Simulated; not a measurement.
# States layer by layer in CO/Mo(110)

The density of states of CO/Mo(110), projected onto the atoms of each layer (RPBE, 6 × 6 k-points in the plane). Symbols along the top name the layers, the dashed line is the Fermi level. The brightest or darkest 1 % of values share one colour.

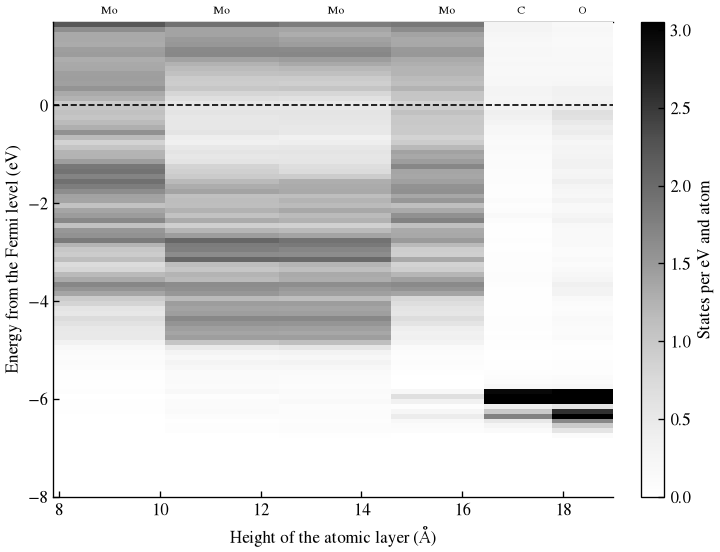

The filled O states in this window gather around −6.2 eV: 71 % of them lie within 0.75 eV of it. Within 1 eV of the Fermi level the Mo layer at 9.0 Å has the most states, 1.24 per eV and atom, and the C layer at 17.2 Å (one atom a cell, where full layers have four) the fewest, 0.23. There is one CO to 28.1 Å² of surface. CO sits on the upper face alone. The lower face is bare. Only some of the empty bands were computed, so the map stops below the last of them and may lack states near its top.

Measured cost: 2.4 min on 4 threads of Intel Xeon 6975P-C (Granite Rapids), shared host (relaxation of atoms and DOS, RPBE, Mo16CO, 18 atoms, k-mesh 6×6×1, cutoff 420 eV).
